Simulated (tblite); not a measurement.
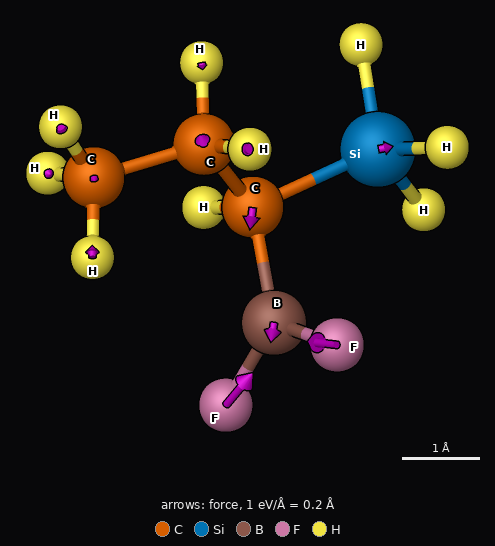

Starting geometry of C3H9BF2Si with the computed forces as purple arrows. A ball-and-stick model, seen at a tilt.

Computed with tblite, GFN2-xTB geometry optimisation, gas phase. 

> What follows when this structure is relaxed?

It isn't relaxed: the largest force vector, on an F atom, is 3.50 eV/Å. The final displacements follow the starting forces only in part (cosine between the two patterns 0.41). The atom that moves furthest after the best rigid fit is an F atom (0.68 Å). By element the largest moves are F 0.68 Å, H 0.10 Å, C 0.06 Å, Si 0.05 Å, B 0.05 Å. Near-neighbour distances that change, for instance: B–F 1.453 → 1.325 Å, B–C 1.605 → 1.555 Å, C–Si 1.882 → 1.927 Å, C–H 1.121 → 1.092 Å. Among the angles between lasting bonds that change: F–B–F 120.0° → 113.1°, C–Si–H 109.4° → 105.7°, C–B–F 119.4° → 122.8°. Among other motions, groups turn about B–C by about 30°. The energy falls by 16.4 kcal/mol in 54 geometry steps. Cost: 0.31 s on 1 thread of Arm Neoverse V2, on a shared host.
